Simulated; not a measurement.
# Wannier-function calculation, with input and output: Ga₂AsN

Ga₂AsN (R-3m, 4 atoms in the cell), computed with DFT, PBE, plane waves, PAW, no spin polarisation.

The structure was built on a prototype by a generator; it need not be a known phase. The geometry comes from this level: r2SCAN.

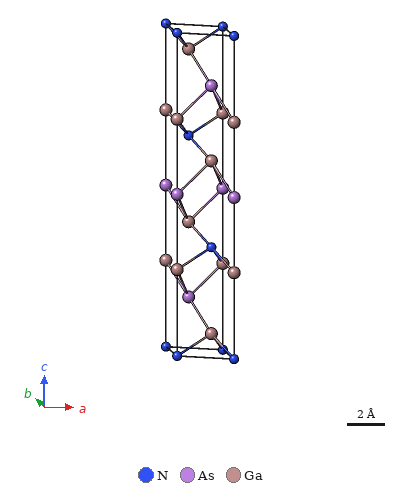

Figure 1. The structure as given in the input (ball-and-stick view of the cell 3 times as large as that of the calculation, set on its symmetry axes, seen slightly off an axis).

**Input**
```yaml
crystal:
  lattice:
    - [1.6465440432, 0.9506326466, 5.9542266724]
    - [-1.6465440432, 0.9506326466, 5.9542266724]
    - [0.0, -1.9012652932, 5.9542266724]
  atoms:
    - { symbol: "N", position: [1.0, 0.0, 0.0] }
    - { symbol: As, position: [0.5, 0.5, 0.5] }
    - { symbol: Ga, position: [0.26732311, 0.26732311, 0.26732311] }
    - { symbol: Ga, position: [0.73267689, 0.73267689, 0.73267689] }
kpoints:
  mp_grid: { grid: [8, 8, 8] }
  band_path:
    path:
      - [[0.0, 0.0, 0.0], [0.5, 0.5, 0.5], [0.816339808805, 0.183660191195, 0.5]]
      - [[0.5, -0.183660191195, 0.183660191195], [0.5, 3.40230051339e-17, -1.631675408144e-16], [0.0, 0.0, 0.0], [0.3418300955975, -0.3418300955975, -8.017167388642e-18]]
      - [[0.6581699044025, 6.40054344791e-17, 0.3418300955975], [0.5, 1.455662186098e-16, 0.5], [0.0, 0.0, 0.0]]
    npoints: 10
hamiltonian:
  xc: pbe
scf:
  occupations: { method: fermi_dirac, width: 0.02 }
  n_extra_bands: 16
output:
  forces: false
  stress: false
  eigenvalues: true
  wannier:
    kmesh: [6, 6, 6]
    projections:
      - { species: "N", l: s, shell: 2 }
      - { species: "N", l: p, shell: 2 }
      - { species: As, l: s, shell: 4 }
      - { species: As, l: p, shell: 4 }
      - { species: Ga, l: s, shell: 4 }
      - { species: Ga, l: p, shell: 4 }
    minimise: true
    write_hr: true
    conv_tol: 1.0e-08
    max_iter: 1000
    disentanglement: { window: [-4.39, 26.14], frozen_window: [11.64, 18.44] }
  write_density: true
  write_potential: true
  elf: true
  volumetric_format: npy
```

**File wannier.win**
```
! dft wannier90 interface
! projections by site (counted from 0) and shell: 0 2S, 0 2P, 1 4S, 1 4P, 2 4S, 3 4S, 2 4P, 3 4P
! states of the run's bands (counted from 1): 1-38
num_bands = 38
num_wann  = 16
num_iter  = 2000
conv_tol = 1e-8
conv_window = 5
dis_win_min = -4.39
dis_win_max = 26.14
dis_froz_min = 11.64
dis_froz_max = 18.44
dis_num_iter = 10000
guiding_centres = true
write_hr = true

begin unit_cell_cart
Ang
       1.6465440432224345       0.9506326465870475             5.9542266724
      -1.6465440432224345       0.9506326465870475             5.9542266724
                      0.0       -1.901265293174095             5.9542266724
end unit_cell_cart

begin atoms_frac
N                        1.0                      0.0                      0.0
As                       0.5                      0.5                      0.5
Ga                0.26732311               0.26732311               0.26732311
Ga                0.73267689               0.73267689               0.73267689
end atoms_frac

mp_grid = 6 6 6
```

Launched with:
```bash
dft run input.yaml --threads 4 --pin off --max-ram 3686MiB --backend cpu --events-out ev --progress --plain --runs-dir out
```

**Output**
```
basis.fft_grid_basis auto: the FFT boxes are laid along the combinations [[1, -1, 0], [0, 1, 0], [0, -1, 1]] of the cell's own vectors, 3.293, 6.250 and 3.293 Å long. The dense box has 24×45×24 points. Along the cell's own vectors, as sized, it would have 45×45×45, 3.52 times as many. Of the 12 symmetry operations that the crystal satisfies within crystal.symmetry.tolerance (time reversal apart; of a slab, those that keep its plane) the dense box along the cell's own vectors carries 12, and the one as laid loses 8 of those. basis.fft_grid_basis: typed keeps the cell's own vectors: state it where this run's energies or levels are differenced outside the engine with another run's, or held beside a run that keeps those vectors. Those combinations have planes normal to reciprocal vector 3, as the cell's own vectors have. Each planar average written beside output.write_density, output.write_potential has a row for each plane of the box: 24. The volumetric files lie along those combinations, not along the cell's own vectors: a cube or XSF file states them, and fields.json those of NumPy files.
scf.n_extra_bands = 16 over 23 filled bands (N_el = 46.0): the run solves 39 bands
Engine: dft, aarch64-unknown-linux-gnu
Pseudopotentials: kind: paw
Pseudopotential: N, paw, valence charge 5, recommended cutoff 420 eV (normal), N.paw
Pseudopotential: As, paw, valence charge 15, recommended cutoff 420 eV (normal), As.paw
Pseudopotential: Ga, paw, valence charge 13, recommended cutoff 420 eV (normal), Ga.paw
Functional definition: PBE
  parameter kappa = 0.804
  parameter beta = 0.06672455060314922
  exchange = pbe_x(kappa = kappa, mu = beta*pi^2/3)
  correlation = pbe_c(beta = beta)
Crystal: 4 atoms, lattice volume = 55.919 Å³
Basis set: ecut = 420 eV, 1099 PW (Γ), FFT grids on a1−a2, a2, −a2+a3
Bands: 39, of which v1, the nominal top of the filled ones, is band 23 counted from 1 (22 counted from 0)
Symmetry: 12 space group operations
Space group: R-3m (ITA 166), of the structure as read, at distance tolerance 3.8e-5 Å
k-points: 65 of 512
Non-local potential: N, projectors of the file, l = 0: 2, l = 1: 2, l = 2: 1
Non-local potential: As, projectors of the file, l = 0: 2, l = 1: 2, l = 2: 3, l = 3: 1
Non-local potential: Ga, projectors of the file, l = 0: 2, l = 1: 2, l = 2: 3, l = 3: 1
PAW form: soft (Blöchl's): semilocal exchange-correlation on the pseudo side does not see the compensation charge
PAW one-centre angular grid: N, 110 points (default); XC on 64 Gauss nodes
PAW one-centre angular grid: As, 590 points (default); XC on 64 Gauss nodes
PAW one-centre angular grid: Ga, 590 points (default); XC on 64 Gauss nodes
Initial density: superposition of atomic densities (neutral atoms: chi_scale 0, normalization atom), corrected by the library's trained network
Initial wavefunctions: pseudopotential atomic-orbital guess
Functional: x = pbe(κ = 0.804, μ = 0.2195149727645171), c = pbe(β = 0.06672455060314922)
SCF iter   1: F=—  HF=-12805.122718 eV  |F-HF|=—  |Δ(HF+E_count)|=         —  Δρ=5.32e-3  dr2=5.24e-2  ethr=1.77e-3  ⟨swp⟩=5.9  Hψ=11575  notcnv=0  defer=174
preconditioner: auto → Kerker (q_TF=auto, 2.641 Å⁻¹)  [metal: Δε(μ)=0.003 eV  Ē_g=21.484 eV  σ=0.020 eV  W_gap=0.04  n_scr=22 (ndim 8)  ℏωp=29.8 eV  f_vac=0.000  D(μ)=2.07/eV (n_scr^D=16)]
SCF iter   2: F=—  HF=-12805.118630 eV  |F-HF|=—  |Δ(HF+E_count)|=   4.09e-3  Δρ=3.29e-3  dr2=2.59e-2  ethr=1.14e-4  ⟨swp⟩=1.1  Hψ=3059  notcnv=0  defer=321
SCF iter   3: F=—  HF=-12805.114888 eV  |F-HF|=—  |Δ(HF+E_count)|=   3.74e-3  Δρ=9.25e-4  dr2=2.81e-3  ethr=5.62e-5  ⟨swp⟩=2.0  Hψ=2493  notcnv=0  defer=395
SCF iter   4: F=—  HF=-12805.114123 eV  |F-HF|=—  |Δ(HF+E_count)|=   7.64e-4  Δρ=5.79e-4  dr2=5.71e-4  ethr=6.11e-6  ⟨swp⟩=2.0  Hψ=3945  notcnv=0  defer=460
SCF iter   5: F=—  HF=-12805.113997 eV  |F-HF|=—  |Δ(HF+E_count)|=   1.26e-4  Δρ=1.91e-4  dr2=2.11e-5  ethr=1.24e-6  ⟨swp⟩=2.0  Hψ=2545  notcnv=0  defer=460
SCF iter   6: F=—  HF=-12805.113989 eV  |F-HF|=—  |Δ(HF+E_count)|=   7.97e-6  Δρ=4.10e-5  dr2=1.57e-6  ethr=4.59e-8  ⟨swp⟩=2.0  Hψ=3464  notcnv=0  defer=460
SCF iter   7: F=—  HF=-12805.113989 eV  |F-HF|=—  |Δ(HF+E_count)|=   4.66e-7  Δρ=2.35e-5  dr2=2.21e-7  ethr=3.42e-9  ⟨swp⟩=2.0  Hψ=3457  notcnv=0  defer=460
SCF iter   8: F=-12805.113988 eV  HF=-12805.113988 eV  |F-HF|=3.06e-8  |Δ(HF+E_count)|=   2.07e-7  Δρ=9.19e-6  dr2=4.78e-8  ethr=2.17e-10  ⟨swp⟩=8.5  Hψ=11438  notcnv=0
SCF 1 converged in 8 iterations: F = -12805.113988 eV  dr2 = 4.78e-8
  greatest PAW one-centre occupation: 0.999 electrons in one spin orbital (limit 2), on the As atom at site 1 (counted from 0), in its partial waves of l = 2
NSCF: frozen V_eff on 73 k-points
NSCF: frozen V_eff on 35 k-points
the Wannier pass solved 35 of the 216 points of its mesh, and has the states at the others by symmetry: states obtained by the crystal's operations at points that were solved too leave a residual of 3.02e-13 eV (read by the count's bands and the next), within 8.33e-6 eV
NSCF: frozen V_eff on 35 k-points
the Wannier pass solved 35 of the 216 points of its mesh, and has the states at the others by symmetry: states obtained by the crystal's operations at points that were solved too leave a residual of 4.25e-13 eV (read by the count's bands and the next), within 8.33e-6 eV
SCF converged after 8 iterations
Free energy (F): -12805.113988 eV
Harris-Foulkes:  -12805.113988 eV  (|F-HF|=3.06e-8)
Internal energy: -12805.111542 eV  (E = F + TS)
E sigma→0 (E₀):  -12805.112765 eV
Entropy (-TS):   -0.002447 eV (-0.612 meV/atom)
Fermi energy:    12.644618 eV
--- Per-component energies (eV) ---
  E_band       = -191.289800
  E_kinetic    = 463.309359
  E_local      = -4929.793880  (includes V_loc(G=0)·N_el)
  E_nonlocal   = 228.134832
  E_hartree    = 2466.731855
  E_xc         = -277.581351
  E_vxc        = -271.939597  (∫ρ·V_xc dr)
  E_paw        = -5942.702178  (= ΣΔE_a)
  E_vpaw       = -614.464328  (= ΣTr[D̂ρ^β])
  E_aug_tail   = -0.000072  (compensation charges beyond the density's cutoff)
  E_ewald      = -4813.210105
  E_smearing   = -0.002447  (= −TS)
  E_closure    = 0.000000  (closes the sum)
  Σ components = -12805.113988   (vs F -12805.113988, Δ=0.00e0)
--- Band table (eV; the first three rows and the last of 65) ---
  k-point 0: bands = ["-23.1741", "-23.1741", "-23.1504", "-23.1504", "-23.1455", "-3.9545", "-2.8728", "-2.8728", "-2.8514", "-2.8061", "-2.8061", "-2.8040", "-2.7601", "-2.7601", "-2.6840", "-2.6840", "-0.6201", "3.3596", "10.1718", "10.1718", "10.5918", "10.7581", "14.5464", "14.5464", "16.9666", "17.8421", "17.8421", "18.9939", "20.2982", "22.2707", "22.3389", "22.3389", "22.5211", "22.5211", "23.9081", "25.2458", "26.1096", "26.1096", "28.3282"]
  k-point 1: bands = ["-23.1742", "-23.1722", "-23.1512", "-23.1505", "-23.1444", "-3.8377", "-2.8594", "-2.8571", "-2.8396", "-2.8040", "-2.7996", "-2.7848", "-2.7725", "-2.7551", "-2.6966", "-2.6824", "-0.3471", "3.6513", "8.5862", "9.9597", "10.5640", "11.7791", "12.9311", "13.9688", "16.1765", "17.9596", "18.4334", "19.7822", "20.3457", "20.6597", "21.5867", "21.6195", "22.8127", "23.7477", "24.5110", "26.7310", "26.9382", "26.9542", "27.5645"]
  k-point 2: bands = ["-23.1747", "-23.1677", "-23.1533", "-23.1509", "-23.1418", "-3.6815", "-2.8562", "-2.8443", "-2.8318", "-2.7962", "-2.7790", "-2.7730", "-2.7344", "-2.7292", "-2.6789", "-2.4501", "0.3434", "4.4966", "6.7934", "9.3086", "9.4982", "10.4735", "13.0171", "13.5859", "14.7266", "16.9870", "18.6760", "19.0635", "19.1194", "21.0151", "21.1871", "21.9448", "23.5422", "25.0824", "25.8550", "26.8762", "27.8177", "29.1458", "30.0849"]
  k-point 64: bands = ["-23.1741", "-23.1741", "-23.1504", "-23.1504", "-23.1455", "-3.7890", "-2.8639", "-2.8639", "-2.8581", "-2.8019", "-2.8019", "-2.7689", "-2.7689", "-2.7539", "-2.6886", "-2.6886", "-1.3449", "5.5806", "6.8681", "10.1649", "10.1649", "13.2468", "14.4254", "14.4254", "15.6669", "19.1509", "19.2680", "19.2680", "19.7259", "19.7259", "20.7704", "22.7252", "23.4870", "23.7361", "23.7361", "25.4188", "25.4188", "28.2949", "28.3110"]
Wannier search: line search 1 of at most 1000: gauge-dependent spread (as the search counts it) 37.4986274 Å², largest recent change 6.3e0 Å² and fall left 2.6e0 Å² against conv_tol 1.0e-8 Å², 0 stops escaped
WARN: [file] by an estimate from the overlaps, the levels of the selected subspace lie 0.040 eV from the frozen bands on average, midway between mesh points. Up to 0.02 eV counts as a good interpolation. More projections, another frozen window or a finer output.wannier.kmesh can bring them closer
```

**File rho_z.tsv**
```
# z_ang	rho[e/angstrom^3]
# format = dft-planar-average/11
# lattice	1.646544043	0.950632647	5.954226672
# lattice	-1.646544043	0.950632647	5.954226672
# lattice	0.000000000	-1.901265293	5.954226672
# sites	4
# site	7	1.646544043	0.950632647	5.954226672
# site	33	0.000000000	0.000000000	8.931340009
# site	31	0.000000000	0.000000000	4.775107175
# site	31	0.000000000	0.000000000	13.087572842
0.000000	4.385503e-1
0.260434	4.424447e-1
0.520867	4.636503e-1
0.781301	5.328553e-1
1.041735	6.873311e-1
1.302169	9.111541e-1
1.562602	1.090700e0
1.823036	1.108384e0
2.083470	9.969785e-1
2.343904	9.099838e-1
2.604337	9.380875e-1
2.864771	1.030851e0
3.125205	1.079301e0
3.385639	1.030851e0
3.646072	9.380875e-1
3.906506	9.099838e-1
4.166940	9.969785e-1
4.427374	1.108384e0
4.687807	1.090700e0
4.948241	9.111541e-1
5.208675	6.873311e-1
5.469109	5.328553e-1
5.729542	4.636503e-1
5.989976	4.424447e-1
```

**File wannier.spreads.toml**
```
omega_i_ang2 = 25.42023133193345
omega_d_ang2 = 0.0882689482175382
omega_od_ang2 = 4.790324581446993
omega_total_ang2 = 30.298824861597982
least_projectability = 5.6069322512946506e-5
b_vectors_match_mmn = true
n_iter = 83
converged = true
rejected_fitted_steps = 3
dis_converged = true
dis_n_iter = 278
dis_n_moved = 1
dis_level_miss = 0.0401374303590005

[[wannier]]
r = [1.9303540209821197, 0.7867527724201296, 5.84070868088556]
spread = 0.6826921880510071

[[wannier]]
r = [1.3627081521188065, 0.7868051056576196, 5.840697471415817]
spread = 0.6827113074488906

[[wannier]]
r = [1.646576855137108, 1.2783755554805856, 5.840751155890174]
spread = 0.6827208017900332

[[wannier]]
r = [1.6465353613014964, 0.9506003469144072, 6.300616913047105]
spread = 0.71130631047685

[[wannier]]
r = [-0.31018915036624956, 0.1790970156623788, 8.74529920945894]
spread = 1.980284671990077

[[wannier]]
r = [0.3101925193307723, 0.17908988570372328, 8.74531013097213]
spread = 1.9803553057510044

[[wannier]]
r = [0.000007934018663647543, -0.3581670042633683, 8.745315113066269]
spread = 1.9803924124990289

[[wannier]]
r = [0.000008930741760614448, -0.00001228096595359386, 5.4628042613415]
spread = 2.073674316397149

[[wannier]]
r = [0.00003057464255643864, -0.00003781447485643066, 12.412138493129293]
spread = 2.118658104461616

[[wannier]]
r = [-0.6119930663342982, 0.35333547023178674, 13.36600000647058]
spread = 2.1556406859070307

[[wannier]]
r = [0.6119993089614664, 0.3533322921907956, 13.366070562529138]
spread = 2.1557691741936935

[[wannier]]
r = [0.000006565629924058554, -0.7066805334810465, 13.36611401697747]
spread = 2.155828932463919

[[wannier]]
r = [-0.000017554994059289946, 0.706781343643419, 4.516119399838442]
spread = 2.265669467133911

[[wannier]]
r = [1.0344165625307382, 0.5972573352612167, 10.470308966117289]
spread = 2.2657227134461664

[[wannier]]
r = [0.6121618901851149, -0.3534148789678499, 4.516030487347005]
spread = 2.265836559497515

[[wannier]]
r = [1.6465698159772746, 0.9506107509329498, 3.2725920944757134]
spread = 4.141561910089262

[[curvature_check]]
after_line_search = 83
omega_tilde_before_ang2 = 4.878593529664531
krylov_steps = 34
lowest_ritz_value_ang2 = 0.009716051608922619
residual_ang2 = 6.40375226726609e-11
settled = true
outcome = "no-negative-curvature"
```

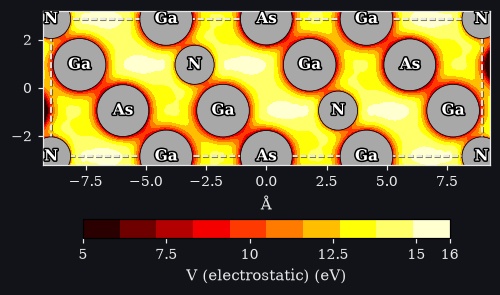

Figure 2. Electrostatic potential energy of an electron on the (110) plane of the conventional cell. Grey discs, where drawn, cover atomic cores. The section cuts through N, As and Ga sites. Outside the cores the potential energy rises away from the atoms and is highest about 2.0 Å from the nearest atoms; outside the discs it spans about 9 eV, and its zero is arbitrary. Core electrons are frozen (PAW), so the fields are smoothed inside the atomic spheres.

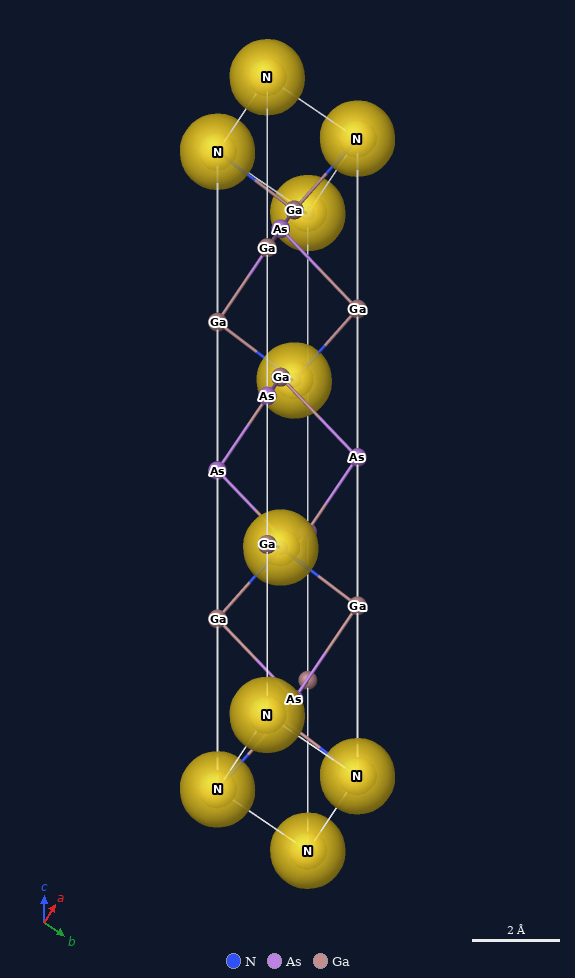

Figure 3. Isosurface of the electron localisation function at 0.7 (yellow), seen at an oblique angle. Only the valence region is drawn (cores and ρ < 0.01 e/Å³ removed). Sticks mark near contacts. The outline is the cell set on symmetry axes. Profiles from the grid: Ga–N (2.24 Å): the ELF is about 0.35 at the midpoint. Ga–As (2.62 Å): the ELF is about 0.55 at the midpoint.

**Key numbers**

- outcome: converged
- space group (tolerance 0.01 Å): R-3m (166)
- electrons treated: 46
- free energy: −12805.1140 eV
- total spread of the Wannier functions: 30.299 Å²
- Fermi energy: 12.645 eV
- band gap: none (metallic)
- hardware: 4 threads of Arm Neoverse N1, 98 GiB of memory available, shared host
- wall time: 31 s (CPU time 1.8 min)
- peak memory: 0.6 GiB

**Remarks**

Settings chosen away from the usual ones: windows.
